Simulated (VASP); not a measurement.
# Structure of Si₃Ge

Si₃Ge in the tetragonal space group P4̄m2, with a = 3.854 Å and c = 5.448 Å. The picture shows the structure after relaxing cell and atoms with LDA in VASP.

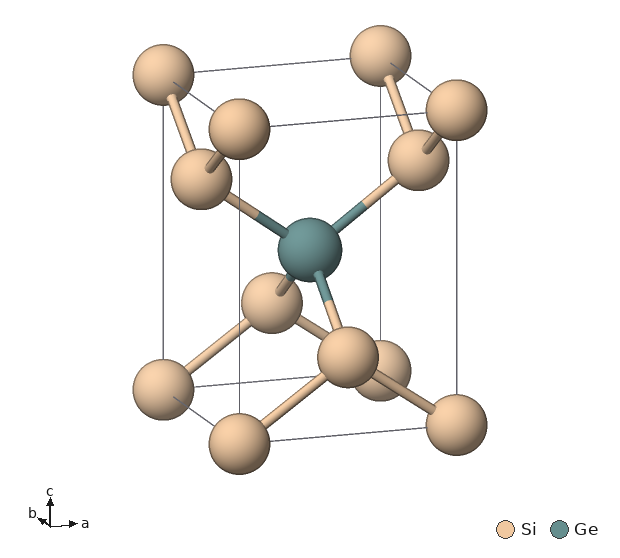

Thin lines mark the conventional cell.

Of the 3 Si atoms in the cell, 2 have two Ge and two Si neighbours, 2.34–2.38 Å away, at the corners of a tetrahedron. The other 1 has four Si neighbours, 2.34 Å away, at the corners of a tetrahedron. Around each Ge lie four Si, at the corners of a tetrahedron, 2.38 Å away. The bonds link all atoms into one three-dimensional net.

The conventional cell holds 1 formula unit in 80.9 Å³, which makes a density of 3.22 g/cm³. This arrangement was built for the calculation; it isn't taken from a measured crystal.

Cost of the run (VASP, cell relaxation, LDA, Si3Ge, 8 atoms, k-mesh 4×4×4, cutoff 500 eV): 22 s of wall time on 16 MPI ranks of AMD EPYC 7R43 (Zen 3), shared host.
